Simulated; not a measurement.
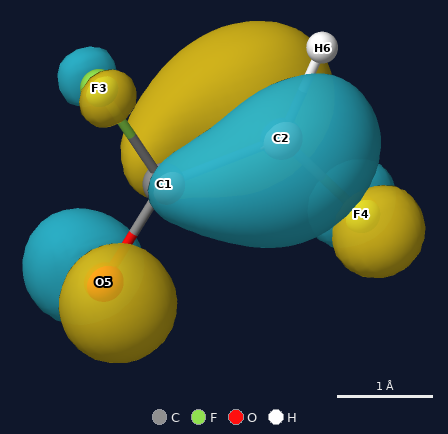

C2HF2O (SMILES [O-]/C(F)=C\F) (charge −1). The HOMO at ±0.15 Å⁻³ᐟ² (yellow and cyan are the two phases), seen at a tilt.

Geometry: r2SCAN-D4/def2-SVPD.

Computed with an electronic-structure code, isolated molecule in a Gaussian basis; Kohn-Sham density functional theory, functional PBE0.

```xyz
6

C    -1.6843   -2.0660   -0.4742
C    -1.4872   -1.9814    0.8756
F    -0.3841   -1.9155   -1.1380
F    -2.5920   -2.0977    1.7250
O    -2.6472   -2.2304   -1.2183
H    -0.5463   -1.8288    1.3964
```

Q: Where does this orbital lie, and at what energy?

A: Its weight (Hirshfeld) is mainly on C2 (about 45 %), O5 (about 20 %), C1 (about 15 %) and F4 (about 10 %); it changes sign across the molecular plane (π type); π-bonding across C1–C2; π-antibonding (a node) across C1–O5. Its energy is −0.17 eV.

The run behind this (6 atoms in its input) took 3.6 s of wall time on 2 threads of Arm Neoverse V1. The host was shared with other jobs. The program was a development build.
